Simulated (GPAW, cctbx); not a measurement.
## Ba2Nb3: deformation density and structure factors from DFT

Question: by how much does bonding change the X-ray structure factors of Ba2Nb3, how firmly does DFT give the change, and what does a routine refinement make of it?

The cell comes from substitution in a known structure type and wasn't matched to any measured phase. All numbers below are calculated.

### 1. Find the equilibrium geometry

The density hangs on the geometry, so cell and atoms are relaxed first, with the symmetry held. The cutoff is set higher than for the density because stress converges slowly with plane waves.

Settings: GPAW 26.7.0, PBE, 570 eV, 5×5×5 k-points, Fermi–Dirac width 0.1 eV, BFGS to 0.03 eV/Å.

```text
cell
1.0
    -4.502000000    0.000000000    0.000000000
    -2.251000000   -3.654500000    4.601500000
    -2.251000000    3.654500000    4.601500000
Ba Nb
2 3
Direct
0.218000000 0.282000000 0.282000000
0.782000000 0.718000000 0.718000000
0.500000000 0.694700000 0.305300000
0.500000000 0.305300000 0.694700000
0.000000000 0.000000000 0.000000000
```

```console
$ OMP_NUM_THREADS=1 mpirun -n 4 gpaw python run.py > gpaw.log
```

```text
BFGS:    0      -27.665126        1.827131
BFGS:    1      -27.742106        1.786410
BFGS:    2      -28.175443        1.545644
BFGS:    3      -28.584713        1.392297
...
BFGS:   20      -30.895522        0.032423
BFGS:   21      -30.895622        0.032614
BFGS:   22      -30.895831        0.027626
cell  4.4675 7.1257 7.1257  46.57 71.73 71.73
volume 154.849 A^3, largest force 0.001 eV/A, largest stress 0.14 GPa
```

The cell moved far, while the k-mesh and basis were chosen for the start, so the final shape may be somewhat biased.

After 22 steps the volume has changed by +2.3 % and the energy by -3.231 eV; the largest stress left is 0.14 GPa. It took 12 min on 4 cores of Arm Neoverse V2 (shared host), peak memory 1.7 GiB.

Relaxed structure: Immm (no. 71), a = 4.4675 Å, b = 5.6339 Å, c = 12.3045 Å, α = 90.00°, β = 90.00°, γ = 90.00°.

```
atom  mult.    x       y       z
 Ba1      4  1/2       0  0.2946
 Nb1      4  1/2  0.2439       0
 Nb2      2    0       0       0
```

### 2. The all-electron density

X-rays see the whole electron density, so the PAW density is rebuilt with its core regions. Subtracting spherical free atoms from the same code cancels the cores and leaves the deformation density Δρ, the part due to bonding.

Settings: PBE, 450 eV, 6×6×6 k-points, Fermi–Dirac width 0.1 eV; primitive cell of 5 atoms.

```console
$ OMP_NUM_THREADS=1 mpirun -n 4 gpaw python run.py > gpaw.log
```

```text
|iter:   1|       0s |  -32.110616 | +0.16 |       |
|iter:   2|       4s |  -32.312938 | -1.12 | -1.10 |
|iter:   3|       8s |  -73.333235 | +0.64 | -1.12 |
...
|iter:  12|      44s |  -30.758011c| -6.01 | -4.04c|
|iter:  13|      48s |  -30.758007c| -6.92 | -4.14c|
|iter:  14|      51s |  -30.758007c| -7.64c| -4.89c|
```

```text
gpts.py:43: UserWarning: Initial realspace grid (24,28,35) inconsistent with symmetries.
gpts.py:43: UserWarning: Initial realspace grid (24,28,35) inconsistent with symmetries.
gpts.py:43: UserWarning: Initial realspace grid (24,28,35) inconsistent with symmetries.
gpts.py:43: UserWarning: Initial realspace grid (24,28,35) inconsistent with symmetries.
gpts.py:70: UserWarning: Using symmetrized grid: (35,35,35).
gpts.py:70: UserWarning: Using symmetrized grid: (35,35,35).
gpts.py:70: UserWarning: Using symmetrized grid: (35,35,35).
gpts.py:70: UserWarning: Using symmetrized grid: (35,35,35).
grid (70, 70, 70)  electrons 235.000  moved by bonding 1.416 e
deformation density beyond 0.5 A of the nuclei: max 0.101, min -0.233 e/A^3
atom        x       y       z   Voronoi charge  moment
Ba1    0.7946  0.2946  0.5892      0.067       0.00
Ba2    0.2054  0.7054  0.4108      0.067       0.00
Nb3    0.5000  0.2439  0.0000     -0.028       0.00
Nb4    0.5000  0.7561  0.0000     -0.028       0.00
Nb5    0.0000  0.0000  0.0000     -0.077       0.00
mean inner potential of superposed free atoms 20.402 V
total magnetic moment 0.000 muB
```

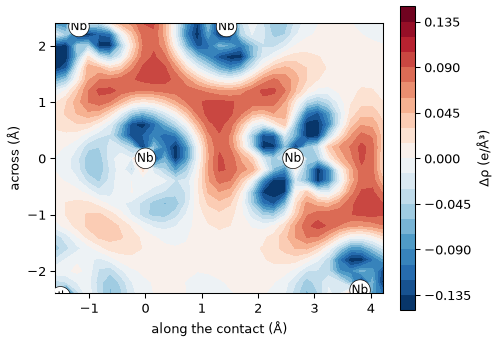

Deformation density in a plane through the shortest contact of the Nb atom at the origin; red gains electrons, blue loses them.

Nb gains most (-0.04 e) and Ba loses most (+0.07 e), in averages over each element's sites, as electronegativity suggests. Along the shortest contact from the Nb atom at the map's origin, Nb–Nb at 2.62 Å, Δρ is +0.09 e/Å³ at the midpoint: a bond charge, the mark of covalency. Point values carry grid noise of about 0.01 e/Å³. The run needed 14 iterations, 62 s.

### 3. Structure factors

The Fourier components of Δρ, added to those of the free atoms, give the static X-ray structure factors; the Mott–Bethe relation turns them into the Fourier components V of the potential that fast electrons feel.

```text
static structure factors of the conventional cell: F in electrons, V (Mott-Bethe) in volts
   h  k  l      d  |F| table  |F| free   |F| DFT   change   |V| free  |V| DFT  change %
   0  0  2  6.1523    54.201    53.647    53.878    0.231     1.469    1.340     -8.8
   0  1  1  5.1225    24.583    24.412    24.596    0.184     0.753    0.682     -9.5
   1  0  1  4.1993    18.002    17.894    17.825   -0.070     0.562    0.580      3.2
   1  1  0  3.5005   128.114   128.214   128.798    0.583     3.643    3.538     -2.9
   0  1  3  3.3159   217.492   217.503   217.590    0.088     6.136    6.121     -0.2
   0  0  4  3.0761   287.112   287.056   286.014   -1.041     7.892    8.038      1.8
   1  1  2  3.0425   221.934   221.930   221.567   -0.363     5.959    6.009      0.8
   1  0  3  3.0213   207.714   207.705   207.212   -0.493     5.566    5.632      1.2
   0  2  0  2.8169   117.726   117.770   118.545    0.775     2.903    2.812     -3.1
   0  2  2  2.5612   216.806   216.800   216.360   -0.440     5.286    5.329      0.8
   1  2  1  2.3394   237.724   237.588   235.989   -1.600     5.660    5.789      2.3
   1  1  4  2.3107    17.577    17.663    18.053    0.390     0.320    0.289     -9.6
   0  1  5  2.2551   103.024   103.177   102.980   -0.197     2.206    2.220      0.7
   2  0  0  2.2338   359.074   359.001   357.302   -1.700     8.197    8.322      1.5
```

The largest X-ray change is -1.70 e on 200, 0.5 % of |F|. For electrons V goes as (Z − F)/g², so a change of F counts against Z − F, which is small at low angle and wherever the atoms' terms cancel: |V| of 114 moves by -9.6 % (0.32 to 0.29 V) against +2.2 % in |F|. The last three rows still change by up to 1.70 e; the table stops while the angles are still low. The tabulated Hartree–Fock atoms differ from the free DFT atoms by up to 0.55 e, so the choice of reference atom matters too.

### 4. Convergence

Cutoff and k-mesh: one is changed at a time, to find what the result needs.

```
         run  ΔF 121 (e)  ΔF 004 (e)  ΔF 020 (e)  q(Nb) (e)  moved (e)     time
450 eV 6×6×6      -1.600      -1.041      +0.775     -0.044      1.416     62 s
250 eV 6×6×6      -1.620      -1.063      +0.781     -0.045      1.455     30 s
350 eV 6×6×6      -1.603      -1.044      +0.776     -0.046      1.418     34 s
750 eV 6×6×6      -1.601      -1.047      +0.775     -0.045      1.419  2.6 min
450 eV 2×2×2      -1.657      -0.992      +1.000     -0.039      1.511     15 s
450 eV 3×3×3      -1.578      -0.959      +0.724     -0.043      1.421     17 s
```

Within 0.03 e of the base on all three: 250 eV 6×6×6, 350 eV 6×6×6 and 750 eV 6×6×6; the cheapest takes 0.49 of the base's time. The largest error, 0.225 e, comes with 450 eV 2×2×2. Times are from shared hosts.

### 5. Refining ordinary atoms against data with bonding

Routine crystallography fits spherical atoms. To see the bias, intensities are simulated from tabulated atoms plus the DFT change ΔF, so that bonding alone can misfit (10106 reflections of the full sphere, merged to the counts below, to 0.4 Å, 1 % proportional noise plus counting noise, assumed isotropic U as listed, Δρ smeared by the mean U) and refined with cctbx over different ranges.

```csv
range,data,R1,GooF,U Ba1 (true 0.0056),U Nb1 (true 0.0063),U Nb2 (true 0.0063),largest shift (Å),"Δρ max, min (e/Å³)"
all data,1452,0.0055,0.95,0.0056,0.0063,0.0063,0.0001,"0.58, -0.49"
"low resolution, d > 0.84",184,0.0039,1.13,0.0055,0.0062,0.0062,0.0001,"0.28, -0.19"
"high order, d < 0.75",1203,0.0062,0.92,0.0056,0.0063,0.0063,0.0001,"0.47, -0.42"
"occupancies free, d > 0.7",300,0.0040,1.03,0.0056,0.0062,0.0063,0.0001,"0.26, -0.25"
```

With all data GooF is 0.95, so at this noise the bonding hardly shows; the top residual peak lies 1.44 Å from Nb and 1.44 Å from Nb, between them. No U is off by more than 3 s.u. at low resolution. With Ba1 held at 1 and the scale free, the other occupancies refine to Nb1 0.997(0.001) and Nb2 0.999(0.001), on sites that are all full: they absorb part of the misfit, and only ratios to the fixed site mean anything.

### 6. Answer

Bonding moves 1.42 e in the primitive cell of Ba2Nb3 and changes the structure factors of the conventional cell in the table above by at most 1.70 e (200, 0.5 %), and among reflections above 2 % of the strongest by up to 2.2 % (114). The shortest bond, Nb–Nb, has Δρ = +0.09 e/Å³ at its midpoint, a covalent bond charge. Within 0.03 e of the base on all three: 250 eV 6×6×6, 350 eV 6×6×6 and 750 eV 6×6×6; the cheapest takes 0.49 of the base's time. The largest error, 0.225 e, comes with 450 eV 2×2×2. With all data GooF is 0.95, so at this noise the bonding hardly shows. Limits: static density, frozen cores, no spin–orbit coupling.

[Outputs are excerpts: Python notices, other lines and further rows are left out; steps that failed or that the build refused (PBEsol, TPSS) are not shown.]

[Logs are printed without paths, hosts, clocks, repeated set-up lines and the standing remarks that a program may print on its own settings, such as how far it seeks lower states.]
